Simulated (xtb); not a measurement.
**C2H8OSeSi (SMILES CC[Se](=O)[SiH3]) at GFN2-xTB**

What is the energy change on altering one bond length of C2H8OSeSi at GFN2-xTB? 

Program for the calculation: xtb 6.7.1.

16 further runs of the same task are left out: 16 set aside as unsound or not needed.

### 1 Starting point

C2H8OSeSi: 13 atoms, total charge 0, spin state singlet. As SMILES, `CC[Se](=O)[SiH3]`. The shape comes from GFN2-xTB, which is rough for such elements, and wasn't checked as a minimum. This is one conformer, not always the lowest.

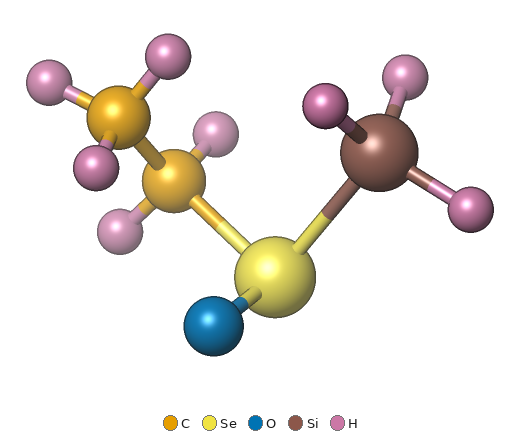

Viewed from a chosen angle; carbon amber, selenium yellow, oxygen blue, silicon brown, hydrogen pink.

### 2 Energy and forces at GFN2-xTB

The input, xtb.inp:

```
$chrg 0
$spin 0
$end
```

The input, coord:

```
$coord
     -1.438308347975      2.114924786897      1.546230606953  c
     -1.183233115673      1.924648263409     -1.294424600846  c
     -0.867063037762     -1.669327366711     -2.385628054250  se
     -2.990548284004     -3.149568737391     -0.758309299290  o
      2.844132303868     -2.652192821390     -0.164614042716  si
     -2.156801117819      3.963965108060      2.090660703457  h
      0.371047724570      1.807957675213      2.480019874175  h
     -2.771793587817      0.682625767999      2.195502708851  h
      0.444576968079      2.941585480115     -2.038787721336  h
     -2.897573758672      2.593082188211     -2.235375930081  h
      3.641124296929     -5.093284337398     -1.183327601979  h
      4.655869431330     -0.661385246358     -0.798995102753  h
      2.348570524946     -2.803011863396      2.547048459816  h
$end
```

The run is started by

```console
$ xtb --input xtb.inp --gfn 2 --grad -P 1 -- coord > xtb.out
```

Output:

```text
* xtb version 6.7.1
[...]
          :  # basis functions                  40          :
[...]
          :  # electrons                        32          :
[...]
          :  Hamiltonian                  GFN2-xTB          :
[...]
          :  net charge                          0          :
          :  unpaired electrons                  0          :
[...]
   *** convergence criteria satisfied after 14 iterations ***
[...]
         ::                     SUMMARY                     ::
         :::::::::::::::::::::::::::::::::::::::::::::::::::::
         :: total energy             -17.318204078112 Eh    ::
         :: gradient norm              0.000469371124 Eh/a0 ::
         :: HOMO-LUMO gap              3.630815995119 eV    ::
         ::.................................................::
         :: SCC energy               -17.460493232937 Eh    ::
         :: -> isotropic ES            0.056081939057 Eh    ::
         :: -> anisotropic ES          0.000156742025 Eh    ::
         :: -> anisotropic XC          0.002137422336 Eh    ::
         :: -> dispersion             -0.009261077092 Eh    ::
         :: repulsion energy           0.142289154825 Eh    ::
         :: add. restraining           0.000000000000 Eh    ::
         :: total charge              -0.000000000000 e     ::
         :::::::::::::::::::::::::::::::::::::::::::::::::::::
[...]
        16        2.0000           -0.3731992             -10.1553 (HOMO)
        17                         -0.2397692              -6.5245 (LUMO)
[...]
     #   Z          covCN         q      C6AA      α(0)
     1   6          3.779    -0.099    22.421     6.746
     2   6          3.785    -0.032    21.170     6.554
     3  34          2.707    -0.076   238.291    26.898
     4   8          0.855    -0.416    22.014     6.290
     5  14          3.618     0.477    98.419    19.040
     6   1          0.925     0.048     2.349     2.397
     7   1          0.925     0.041     2.437     2.441
     8   1          0.924     0.075     2.029     2.228
     9   1          0.925     0.040     2.444     2.445
    10   1          0.924     0.059     2.212     2.326
    11   1          0.919    -0.038     3.807     3.051
    12   1          0.918    -0.057     4.275     3.234
    13   1          0.919    -0.021     3.451     2.906
[...]
molecular dipole:
                 x           y           z       tot (Debye)
 q only:        1.948       0.775       0.496
   full:        1.564       1.143       0.106       4.933
molecular quadrupole (traceless):
[...]
          | TOTAL ENERGY              -17.318204078112 Eh   |
          | GRADIENT NORM               0.000469371124 Eh/α |
          | HOMO-LUMO GAP               3.630815995119 eV   |
           -------------------------------------------------
[...]
```

Standard error:

```text
normal termination of xtb
```

It took 0.025 s on 1 thread of Arm Neoverse V2, shared host.

### 3 The distorted shape at the same level

The input, coord:

```
$coord
     -1.926649483375      1.809845511612      1.769537653373  c
     -1.671574251073      1.619568988123     -1.071117554425  c
     -1.355404173162     -1.974406641996     -2.162321007829  se
     -3.478889419404     -3.454648012677     -0.535002252869  o
      2.355791168468     -2.957272096675      0.058693003705  si
     -2.645142253219      3.658885832774      2.313967749878  h
     -0.117293410829      1.502878399928      2.703326920596  h
     -3.260134723217      0.377546492713      2.418809755272  h
      0.444576968079      2.941585480115     -2.038787721336  h
     -3.385914894072      2.288002912926     -2.012068883660  h
      3.152783161529     -5.398363612683     -0.960020555559  h
      4.167528295931     -0.966464521643     -0.575688056332  h
      1.860229389546     -3.108091138682      2.770355506237  h
$end
```

The run is started by

```console
$ xtb --json --grad --gfn 2 -- coord > coord.out
```

Output:

```text
* xtb version 6.7.1
[...]
          :  # basis functions                  40          :
[...]
          :  # electrons                        32          :
[...]
          :  Hamiltonian                  GFN2-xTB          :
[...]
          :  net charge                          0          :
          :  unpaired electrons                  0          :
[...]
   *** convergence criteria satisfied after 13 iterations ***
[...]
         ::                     SUMMARY                     ::
         :::::::::::::::::::::::::::::::::::::::::::::::::::::
         :: total energy             -17.285862714515 Eh    ::
         :: gradient norm              0.093452343664 Eh/a0 ::
         :: HOMO-LUMO gap              3.603965043881 eV    ::
         ::.................................................::
         :: SCC energy               -17.412430789415 Eh    ::
         :: -> isotropic ES            0.055721230505 Eh    ::
         :: -> anisotropic ES         -0.000227067142 Eh    ::
         :: -> anisotropic XC          0.003253210589 Eh    ::
         :: -> dispersion             -0.009680399792 Eh    ::
         :: repulsion energy           0.126568074900 Eh    ::
         :: add. restraining           0.000000000000 Eh    ::
         :: total charge               0.000000000000 e     ::
         :::::::::::::::::::::::::::::::::::::::::::::::::::::
[...]
        16        2.0000           -0.3743587             -10.1868 (HOMO)
        17                         -0.2419155              -6.5829 (LUMO)
[...]
     #   Z          covCN         q      C6AA      α(0)
     1   6          3.779    -0.098    22.390     6.741
     2   6          3.354    -0.011    25.396     7.929
     3  34          2.707    -0.082   238.485    26.909
     4   8          0.855    -0.416    22.004     6.289
     5  14          3.618     0.478    98.391    19.038
     6   1          0.925     0.050     2.322     2.383
     7   1          0.925     0.046     2.372     2.408
     8   1          0.924     0.081     1.972     2.196
     9   1          0.494    -0.005     4.903     3.795
    10   1          0.924     0.067     2.119     2.276
    11   1          0.919    -0.036     3.757     3.032
    12   1          0.918    -0.054     4.199     3.205
    13   1          0.919    -0.020     3.439     2.900
[...]
molecular dipole:
                 x           y           z       tot (Debye)
 q only:        1.886       0.717       0.585
   full:        1.466       1.076       0.181       4.645
molecular quadrupole (traceless):
[...]
          | TOTAL ENERGY              -17.285862714515 Eh   |
          | GRADIENT NORM               0.093452343664 Eh/α |
          | HOMO-LUMO GAP               3.603965043881 eV   |
           -------------------------------------------------
[...]
```

Standard error:

```text
normal termination of xtb
```

It took 0.025 s on 1 thread of Arm Neoverse V2, shared host.

### 4 Outcome

Level: GFN2-xTB.

```
                                                         quantity          value
                                        first shape: total energy   -17.31820 Eh
                                       first shape: dipole moment         4.93 D
                                         first shape: HOMO energy      -10.16 eV
                                         first shape: LUMO energy       -6.52 eV
                                       first shape: HOMO–LUMO gap        3.63 eV
                                   first shape: dispersion energy  -24.31 kJ/mol
                            first shape: largest force on an atom     0.011 eV/Å
                      first shape: mean polarisability (D4 model)     86.6 bohr³
                                    distorted shape: total energy   -17.28586 Eh
                                   distorted shape: dipole moment         4.64 D
                                     distorted shape: HOMO energy      -10.19 eV
                                     distorted shape: LUMO energy       -6.58 eV
                                   distorted shape: HOMO–LUMO gap        3.60 eV
                               distorted shape: dispersion energy  -25.42 kJ/mol
                        distorted shape: largest force on an atom     3.821 eV/Å
                  distorted shape: mean polarisability (D4 model)     89.1 bohr³
energy change with the C2–H9 bond stretched from 1.089 to 1.416 Å       0.880 eV
```

In words: With the C2–H9 bond stretched from 1.089 to 1.416 Å the energy rises by 0.88 eV (20.3 kcal/mol). Mulliken charges (first shape) run from -0.42 on O4 to +0.48 on Si5. Mulliken charges (distorted shape) run from -0.42 on O4 to +0.48 on Si5.
